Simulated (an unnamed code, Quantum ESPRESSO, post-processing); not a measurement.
# Fe(110), 4 layers, one monolayer of F on longbridge sites: capacitance across a vacuum gap, part 5 of 7

Wanted: the capacitance of Fe(110), 4 layers, one monolayer of F on longbridge sites by the effective screening medium.

Quantum ESPRESSO 7.5; plane-wave DFT, PBE, GBRV ultrasoft pseudopotentials; geometry by the unnamed code with PAW datasets.

So far. Step 6 (SCF with pw.x: charge 0.0087 e): The electrode's potential over the Fermi level goes from 7.647 to 8.904 eV, the far face's from 4.776 to 4.771 eV. Step 7 (Self-consistent run: charge 0.0175 e): The electrode's potential over the Fermi level goes from 8.904 to 10.176 eV, the far face's from 4.771 to 4.776 eV.

## (8) Self-consistent run: charge 0.0349 e

q5.in reads:

```
&control
  prefix = 'q5'
  outdir = './out'
  pseudo_dir = './pseudo'
  calculation = 'scf'
  tprnfor = .true.
/
&system
  ibrav = 0
  nat = 5
  ntyp = 2
  ecutwfc = 40
  ecutrho = 200
  occupations = 'smearing'
  smearing = 'mv'
  degauss = 0.02
  assume_isolated = 'esm'
  esm_bc = 'bc3'
  tot_charge = 0.0349
  nspin = 2
  starting_magnetization(1) = 0.42
/
&electrons
  conv_thr = 1e-08
  mixing_beta = 0.4
  electron_maxstep = 120
  mixing_mode = 'local-TF'
  startingpot = 'file'
/
ATOMIC_SPECIES
  Fe  55.8450  fe_pbe_v1.5.uspp.F.UPF
  F   18.9984  f_pbe_v1.4.uspp.F.UPF
CELL_PARAMETERS angstrom
  2.02939646200000 -1.43500000000000 0.00000000000000
  2.02939646200000 1.43500000000000 0.00000000000000
  0.00000000000000 0.00000000000000 24.08818938600000
ATOMIC_POSITIONS crystal
  Fe  0.000000000000 0.000000000000 -0.013349917681
  Fe  0.500000000000 0.500000000000 0.070898691919
  Fe  0.000000000000 0.000000000000 0.153974915719
  Fe  0.500000000000 0.500000000000 0.237939802866
  F   0.000000000000 0.000000000000 0.294400514366
K_POINTS automatic
  12 12 1 0 0 0
```

Launch:

```console
cp -r out/q4.save out/q5.save
OMP_NUM_THREADS=1 mpirun -n 4 pw.x -nk 4 -in q5.in > q5.out
```

The log of the run:

```text
[banner, memory and clock lines left out]
Program PWSCF v.7.5 starts
[...]
Message from routine setup:
[...]
number of electrons       =        70.97
     number of Kohn-Sham states=           43
     kinetic-energy cutoff     =      40.0000  Ry
     charge density cutoff     =     200.0000  Ry
[...]
number of k points=    43  Marzari-Vanderbilt smearing, width (Ry)=  0.0200
[...]
Dense  grid:    45313 G-vectors     FFT dimensions: (  24,  24, 216)
[...]
The initial density is read from file :
[...]
negative rho (up, down):  5.126E-04 9.651E-04
     Starting wfcs are   56 randomized atomic wfcs
[...]
negative rho (up, down):  8.662E-04 1.048E-03
[...]
estimated scf accuracy    <       6.08289839 Ry
     total magnetization       =    10.24 Bohr mag/cell
     absolute magnetization    =    10.78 Bohr mag/cell
[...]
negative rho (up, down):  8.536E-04 1.067E-03
[...]
estimated scf accuracy    <       0.59293166 Ry
     total magnetization       =    10.52 Bohr mag/cell
     absolute magnetization    =    11.00 Bohr mag/cell
[...]
negative rho (up, down):  9.417E-04 1.116E-03
[...]
estimated scf accuracy    <       0.06511219 Ry
     total magnetization       =    10.49 Bohr mag/cell
     absolute magnetization    =    11.00 Bohr mag/cell
[...]
negative rho (up, down):  8.894E-04 1.077E-03
[...]
estimated scf accuracy    <       0.02971435 Ry
     total magnetization       =    10.61 Bohr mag/cell
     absolute magnetization    =    11.10 Bohr mag/cell
[...]
negative rho (up, down):  6.386E-04 8.845E-04
[...]
estimated scf accuracy    <       0.01880500 Ry
     total magnetization       =    10.65 Bohr mag/cell
     absolute magnetization    =    11.13 Bohr mag/cell
[...]
negative rho (up, down):  2.499E-04 5.388E-04
[...]
estimated scf accuracy    <       0.01484526 Ry
     total magnetization       =    10.71 Bohr mag/cell
     absolute magnetization    =    11.18 Bohr mag/cell
[...]
negative rho (up, down):  1.114E-04 3.635E-04
[...]
estimated scf accuracy    <       0.00871957 Ry
     total magnetization       =    10.74 Bohr mag/cell
     absolute magnetization    =    11.21 Bohr mag/cell
[...]
negative rho (up, down):  7.546E-05 3.079E-04
[...]
estimated scf accuracy    <       0.00082788 Ry
     total magnetization       =    10.72 Bohr mag/cell
     absolute magnetization    =    11.20 Bohr mag/cell
[...]
negative rho (up, down):  1.010E-04 3.700E-04
[...]
estimated scf accuracy    <       0.00063748 Ry
     total magnetization       =    10.72 Bohr mag/cell
     absolute magnetization    =    11.19 Bohr mag/cell
[...]
negative rho (up, down):  1.163E-04 4.083E-04
[...]
estimated scf accuracy    <       0.00042033 Ry
     total magnetization       =    10.70 Bohr mag/cell
     absolute magnetization    =    11.18 Bohr mag/cell
[...]
negative rho (up, down):  1.692E-04 5.230E-04
[...]
estimated scf accuracy    <       0.00020252 Ry
     total magnetization       =    10.70 Bohr mag/cell
     absolute magnetization    =    11.18 Bohr mag/cell
[...]
negative rho (up, down):  1.872E-04 5.498E-04
[...]
estimated scf accuracy    <       0.00037056 Ry
     total magnetization       =    10.69 Bohr mag/cell
     absolute magnetization    =    11.17 Bohr mag/cell
[...]
negative rho (up, down):  2.002E-04 5.681E-04
[...]
estimated scf accuracy    <       0.00050254 Ry
     total magnetization       =    10.69 Bohr mag/cell
     absolute magnetization    =    11.17 Bohr mag/cell
[...]
negative rho (up, down):  2.581E-04 6.537E-04
[...]
estimated scf accuracy    <       0.00047633 Ry
     total magnetization       =    10.69 Bohr mag/cell
     absolute magnetization    =    11.17 Bohr mag/cell
[...]
negative rho (up, down):  2.876E-04 6.949E-04
[...]
estimated scf accuracy    <       0.00019897 Ry
     total magnetization       =    10.69 Bohr mag/cell
     absolute magnetization    =    11.17 Bohr mag/cell
[...]
negative rho (up, down):  3.660E-04 7.925E-04
[...]
estimated scf accuracy    <       0.00010411 Ry
     total magnetization       =    10.69 Bohr mag/cell
     absolute magnetization    =    11.17 Bohr mag/cell
[...]
negative rho (up, down):  4.036E-04 8.397E-04
[...]
estimated scf accuracy    <       0.00000556 Ry
     total magnetization       =    10.69 Bohr mag/cell
     absolute magnetization    =    11.17 Bohr mag/cell
[...]
negative rho (up, down):  3.889E-04 8.233E-04
[...]
estimated scf accuracy    <       0.00000963 Ry
     total magnetization       =    10.69 Bohr mag/cell
     absolute magnetization    =    11.17 Bohr mag/cell
[...]
negative rho (up, down):  5.024E-04 9.462E-04
[...]
estimated scf accuracy    <       0.00001313 Ry
     total magnetization       =    10.69 Bohr mag/cell
     absolute magnetization    =    11.17 Bohr mag/cell
[...]
negative rho (up, down):  4.959E-04 9.411E-04
[...]
estimated scf accuracy    <       0.00000158 Ry
     total magnetization       =    10.70 Bohr mag/cell
     absolute magnetization    =    11.18 Bohr mag/cell
[...]
negative rho (up, down):  5.122E-04 9.581E-04
[...]
estimated scf accuracy    <       0.00000123 Ry
     total magnetization       =    10.70 Bohr mag/cell
     absolute magnetization    =    11.18 Bohr mag/cell
[...]
negative rho (up, down):  5.228E-04 9.685E-04
[...]
estimated scf accuracy    <       0.00000034 Ry
     total magnetization       =    10.70 Bohr mag/cell
     absolute magnetization    =    11.18 Bohr mag/cell
[...]
negative rho (up, down):  5.221E-04 9.681E-04
[...]
estimated scf accuracy    <       0.00000024 Ry
     total magnetization       =    10.70 Bohr mag/cell
     absolute magnetization    =    11.18 Bohr mag/cell
[...]
negative rho (up, down):  5.291E-04 9.752E-04
[...]
estimated scf accuracy    <       0.00000004 Ry
     total magnetization       =    10.70 Bohr mag/cell
     absolute magnetization    =    11.18 Bohr mag/cell
[...]
negative rho (up, down):  5.282E-04 9.740E-04
[...]
estimated scf accuracy    <       0.00000014 Ry
     total magnetization       =    10.70 Bohr mag/cell
     absolute magnetization    =    11.18 Bohr mag/cell
[...]
negative rho (up, down):  5.286E-04 9.745E-04
[...]
estimated scf accuracy    <       0.00000003 Ry
     total magnetization       =    10.70 Bohr mag/cell
     absolute magnetization    =    11.18 Bohr mag/cell
[...]
negative rho (up, down):  5.259E-04 9.718E-04
[...]
estimated scf accuracy    <       0.00000001 Ry
     total magnetization       =    10.70 Bohr mag/cell
     absolute magnetization    =    11.18 Bohr mag/cell
[...]
negative rho (up, down):  5.255E-04 9.714E-04
[...]
the Fermi energy is   -12.6914 ev
!    total energy              =   -1049.90990110 Ry
     estimated scf accuracy    <          3.3E-09 Ry
     smearing contrib. (-TS)   =       0.00456650 Ry
     internal energy E=F+TS    =   -1049.91446760 Ry
[...]
one-electron contribution =  -86156.06231018 Ry
     hartree contribution      =   43044.15875987 Ry
     xc contribution           =    -126.26189109 Ry
     ewald contribution        =   42188.25097380 Ry
     total magnetization       =    10.70 Bohr mag/cell
     absolute magnetization    =    11.18 Bohr mag/cell
     convergence has been achieved in  28 iterations
     negative rho (up, down):  5.255E-04 9.714E-04
[...]
Total force =     0.018735     Total SCF correction =     0.000598
[...]
```

Read from the output:

| Item | Value |
| --- | --- |
| Fermi energy | -12.69 eV |
| magnetization | 10.7 μB |
| absolute magnetization | 11.18 μB |
| site moments | 2.546, 2.347, 2.290, 2.841, 0.1474 μB |
| vacuum line at the lower end of the cell, over the Fermi level | 4.766 eV |
| slope of the potential above | 1.084 eV/Å |
| vacuum line at the upper end of the cell, over the Fermi level | 12.69 eV |

The electrode's potential over the Fermi level goes from 10.176 to 12.692 eV, the far face's from 4.776 to 4.766 eV.

Gauss's law asks for a slope of 180.95 q/A = 1.084 eV/Å in the gap; the run gives 1.084.

Each curve counts from the Fermi level of its own run.

The potential energy (potential at -0.0175 e) oscillates, so the rows of the table below give means over windows of 1.95 Å about each position, cut where the curve ends. Its maxima inside the range that stand out by 2 % of the span (Å: eV): 0.7: -0.856, 2.7: -0.981, 4.7: -0.938, 6.6: -3.97, 8.5: 6.95. Its minima: -0.3: -24.6, 1.7: -24.4, 3.7: -24.4, 5.7: -25.1, 7.0: -8.06.

The runs together. Table of potential energy by z; means over each step:

```csv
z (Å),potential at -0.0175 e (eV),potential at -0.0087 e (eV),potential at 0 e (eV),potential at 0.0087 e (eV),potential at 0.0175 e (eV),potential at 0.0349 e (eV)
-11.06,4.77,4.77,4.78,4.77,4.78,4.77
-9.12,4.77,4.77,4.78,4.77,4.78,4.77
-7.17,4.77,4.77,4.78,4.77,4.78,4.77
-5.22,4.76,4.77,4.78,4.77,4.77,4.76
-3.27,4.68,4.68,4.69,4.69,4.69,4.68
-1.32,-3.93,-3.93,-3.92,-3.93,-3.92,-3.93
0.63,-10.6,-10.6,-10.6,-10.6,-10.6,-10.6
2.58,-10.9,-10.9,-10.9,-10.9,-10.9,-10.9
4.53,-10.9,-10.9,-10.9,-10.9,-10.9,-10.9
6.48,-11.4,-11.4,-11.3,-11.3,-11.3,-11.2
8.43,6.14,6.44,6.73,7.03,7.33,7.93
10.38,6.03,6.84,7.65,8.45,9.27,10.9
```

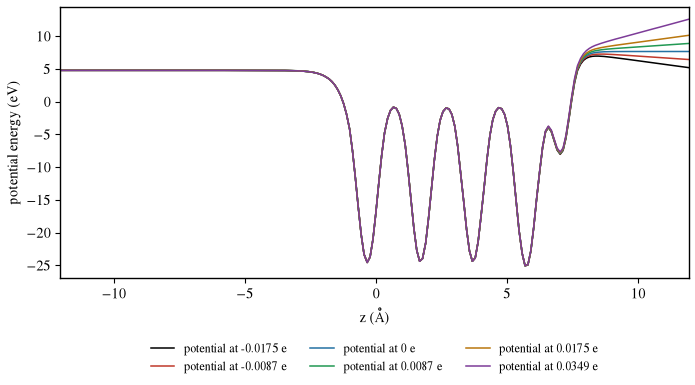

Potential energy, plotted against z.

## (9) Potential against charge, and the capacitance

Read from the output:

| Item | Value |
| --- | --- |
| mean capacitance (straight-line fit) | 1.904 μF/cm² |
| effective gap ε₀/C | 4.649 Å |

The electrode's potential less the Fermi level by charge of the slab:

```csv
charge of the slab (1e13 e/cm²),electrode's potential less the Fermi level (eV)
-3.00,5.12
-1.49,6.39
0.00,7.65
1.49,8.90
3.00,10.2
5.99,12.7
```

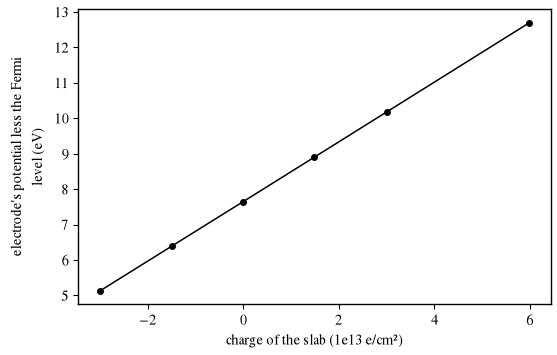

Electrode's potential less the Fermi level, plotted against charge of the slab.

Differential capacitance against charge of the slab:

```csv
charge of the slab (1e13 e/cm²),differential capacitance (μF/cm²)
-2.25,1.91
-0.75,1.91
0.75,1.90
2.25,1.90
4.50,1.90
```

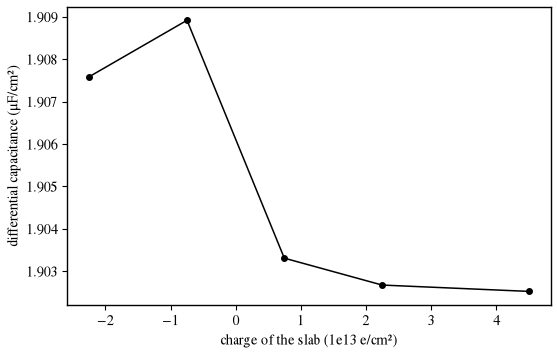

Differential capacitance, plotted against charge of the slab.

## (10) Ground state: constant Fermi level -4.0 eV

GC-SCF turns the question round: the Fermi level is set (gcscf_mu, against the electrode) and the charge is found.

mu0.in is the input of step 8 with these lines changed:

```diff
@@ -1,3 +1,3 @@
 &control
-  prefix = 'q5'
+  prefix = 'mu0'
   outdir = './out'
@@ -18,12 +18,16 @@
   esm_bc = 'bc3'
-  tot_charge = 0.0349
+  lgcscf = .true.
+  gcscf_mu = -4.0
   nspin = 2
   starting_magnetization(1) = 0.42
+  gcscf_conv_thr = 0.001
 /
 &electrons
-  conv_thr = 1e-08
-  mixing_beta = 0.4
-  electron_maxstep = 120
-  mixing_mode = 'local-TF'
-  startingpot = 'file'
+  conv_thr = 1e-09
+  mixing_beta = 0.2
+  electron_maxstep = 160
+  mixing_mode = 'TF'
+  diagonalization = 'rmm-davidson'
+  diago_rmm_conv = .false.
+  diago_full_acc = .true.
 /
```

Launch:

```console
OMP_NUM_THREADS=1 mpirun -n 4 pw.x -nk 4 -in mu0.in > mu0.out
```

The log of the run:

```text
[banner, memory and clock lines left out]
Program PWSCF v.7.5 starts

          URL

     Message from routine iosys:
     eigenvalues have to be converged: diago_rmm_conv=.TRUE.
     Message from routine setup:
     using ibrav=0 with symmetry is DISCOURAGED, use correct ibrav instead

     G-vector sticks info

     bravais-lattice index     =            0
     lattice parameter (alat)  =       4.6969  a.u.
     unit-cell volume          =     946.7810 (a.u.)^3
     number of atoms/cell      =            5
     number of atomic types    =            2
     number of electrons       =        71.00
     number of Kohn-Sham states=           43
     kinetic-energy cutoff     =      40.0000  Ry
     charge density cutoff     =     200.0000  Ry
     scf convergence threshold =      1.0E-09
     mixing beta               =       0.2000
     number of iterations used =            8  TF        mixing
     Exchange-correlation=  SLA  PW   PBX  PBC
                           (   1   4   3   4   0   0   0)

     Effective Screening Medium Method
     Boundary Conditions: Vacuum-Slab-Metal
     total charge in unit cell        =   0.0000
     grid points for fit at edges     =        4

     >>>>> Grand-Canonical SCF is activated <<<<<
     Initial Total Charge  =     0.000000 e
     Target Fermi Energy   =    -4.000000 eV
     Thr. of Fermi Energy  =     0.001000 eV
     Wave-shift of Kerker  =     0.400000 bohr^-1
     Wave-shift of Hartree =     1.500000 bohr^-1
     Mixing Rate of Fermi  =     0.050000

     celldm(1)=   4.696901  celldm(2)=   0.000000  celldm(3)=   0.000000
     celldm(4)=   0.000000  celldm(5)=   0.000000  celldm(6)=   0.000000

     crystal axes: (cart. coord. in units of alat)
               a(1) = (   0.816497  -0.577350   0.000000 )
               a(2) = (   0.816497   0.577350   0.000000 )
               a(3) = (   0.000000   0.000000   9.691514 )

     reciprocal axes: (cart. coord. in units 2 pi/alat)
               b(1) = (  0.612372 -0.866025  0.000000 )
               b(2) = (  0.612372  0.866025 -0.000000 )
               b(3) = ( -0.000000  0.000000  0.103183 )

     PseudoPot. # 1 for Fe read from file:
     ./pseudo/fe_pbe_v1.5.uspp.F.UPF
     Pseudo is Ultrasoft + core correction, Zval = 16.0
     Generated by new atomic code, or converted to UPF format
     Using radial grid of  861 points,  6 beta functions with:
                l(1) =   0
                l(2) =   0
                l(3) =   1
                l(4) =   1
                l(5) =   2
                l(6) =   2
     Q(r) pseudized with  8 coefficients,  rinner =    1.000   1.000   1.000
                                                       1.000   1.000

     PseudoPot. # 2 for F  read from file:
     ./pseudo/f_pbe_v1.4.uspp.F.UPF
[...]
k(   27) = (   0.0000000  -0.2886751   0.0000000), wk =   0.0138889
        k(   28) = (   0.3061862   0.0000000   0.0000000), wk =   0.0138889
        k(   29) = (   0.3572173   0.0721688   0.0000000), wk =   0.0277778
        k(   30) = (   0.4082483   0.1443376   0.0000000), wk =   0.0277778
        k(   31) = (  -0.1530931  -0.6495191   0.0000000), wk =   0.0277778
        k(   32) = (  -0.1020621  -0.5773503   0.0000000), wk =   0.0277778
        k(   33) = (  -0.0510310  -0.5051815   0.0000000), wk =   0.0277778
        k(   34) = (   0.0000000  -0.4330127   0.0000000), wk =   0.0138889
        k(   35) = (   0.4082483  -0.0000000   0.0000000), wk =   0.0138889
        k(   36) = (   0.4592793   0.0721688   0.0000000), wk =   0.0277778
        k(   37) = (  -0.1020621  -0.7216878   0.0000000), wk =   0.0277778
        k(   38) = (  -0.0510310  -0.6495191   0.0000000), wk =   0.0277778
        k(   39) = (  -0.0000000  -0.5773503   0.0000000), wk =   0.0138889
        k(   40) = (   0.5103104   0.0000000   0.0000000), wk =   0.0138889
        k(   41) = (  -0.0510310  -0.7938566   0.0000000), wk =   0.0277778
        k(   42) = (   0.0000000  -0.7216878   0.0000000), wk =   0.0138889
        k(   43) = (  -0.6123724   0.0000000   0.0000000), wk =   0.0069444

     Dense  grid:    45313 G-vectors     FFT dimensions: (  24,  24, 216)

     Smooth grid:    32419 G-vectors     FFT dimensions: (  20,  20, 192)

     Check: negative core charge=   -0.000032
     Generating pointlists ...
     new r_m :   0.3281 (alat units)  1.5412 (a.u.) for type    1
     new r_m :   0.3281 (alat units)  1.5412 (a.u.) for type    2

     Initial potential from superposition of free atoms

     starting charge      67.0000, renormalised to      71.0000

     negative rho (up, down):  2.870E-04 1.379E-04
     Starting wfcs are   56 randomized atomic wfcs

     Self-consistent Calculation

     iteration #  1     ecut=    40.00 Ry     beta= 0.20
     Davidson diagonalization with overlap
     ethr =  1.00E-05,  avg # of iterations =134.9

     negative rho (up, down):  1.399E-02 1.430E-02

     total energy              =    -886.05053670 Ry
     estimated scf accuracy    <      48.74140393 Ry

     total charge of GC-SCF    =      -0.09478797 e
     the Fermi energy          =     -43.17084605 eV
                        (error :      39.17084605 eV)

     total magnetization       =     2.55 Bohr mag/cell
     absolute magnetization    =     2.76 Bohr mag/cell

     iteration #  2     ecut=    40.00 Ry     beta= 0.20
     Davidson diagonalization with overlap
     ethr =  1.00E-05,  avg # of iterations =126.8

     negative rho (up, down):  1.626E-02 1.663E-02

     total energy              =   -1059.14404693 Ry
     estimated scf accuracy    <      39.60634463 Ry

     total charge of GC-SCF    =      -0.08356202 e
     the Fermi energy          =      16.03885677 eV
                        (error :      20.03885677 eV)

     total magnetization       =     0.90 Bohr mag/cell
     absolute magnetization    =     1.26 Bohr mag/cell

     iteration #  3     ecut=    40.00 Ry     beta= 0.20
     RMM-DIIS diagonalization
     c_bands: 10 eigenvalues not converged
[MPI's abort notice left out]

"abort". This may have caused other processes in the application to be
terminated by signals sent by prterun (as reported here).
```

The run ended with an error.

[end of part 5 of 7]

[Logs are printed without paths, hosts, clocks, repeated set-up lines and the standing remarks that a program may print on its own settings, such as how far it seeks lower states.]

[Hosts, paths, dates, database ids (printed as entryN), source tags and the programs' standing remarks are cut or masked in the printed files.]

[Maps of the electrostatic potential energy from the unnamed code leave out the sawtooth potential of an applied field or a dipole correction, so their vacuum need not be flat; planar profiles and work functions include it.]
